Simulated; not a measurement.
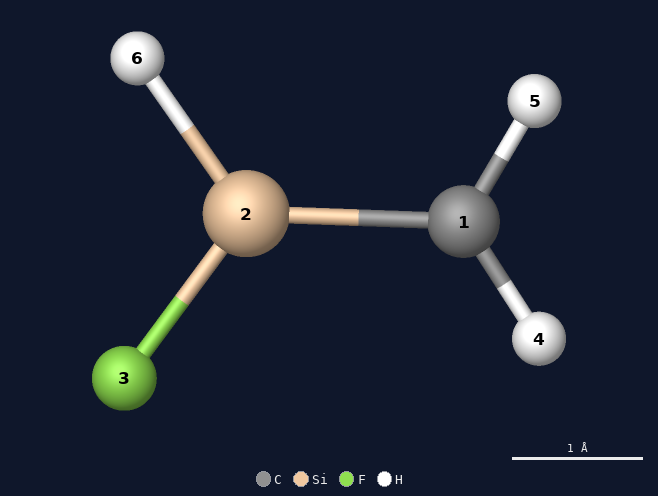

The view is orthographic, and the bar gives the scale. The geometry was computed by an optimisation with PBE0-D4/def2-TZVP. No frequency run is at hand to confirm it as a minimum.

Write Cartesian coordinates in Å in the frame of the picture: x to the right, y up, z towards the viewer, origin at the mean of the atomic positions.

```xyz
6
CH3FSi
C    0.95  -0.02  -0.01
Si  -0.73   0.04   0.01
F   -1.68  -1.24  -0.08
H    1.53  -0.93  -0.08
H    1.50   0.91   0.05
H   -1.58   1.24   0.10
```

Time and hardware: the PBE0-D4/def2-TZVP run behind this (6 atoms in its input) took 10 s on 2 threads of Arm Neoverse V2. The host was shared, so the time is rough. The program was a development build.
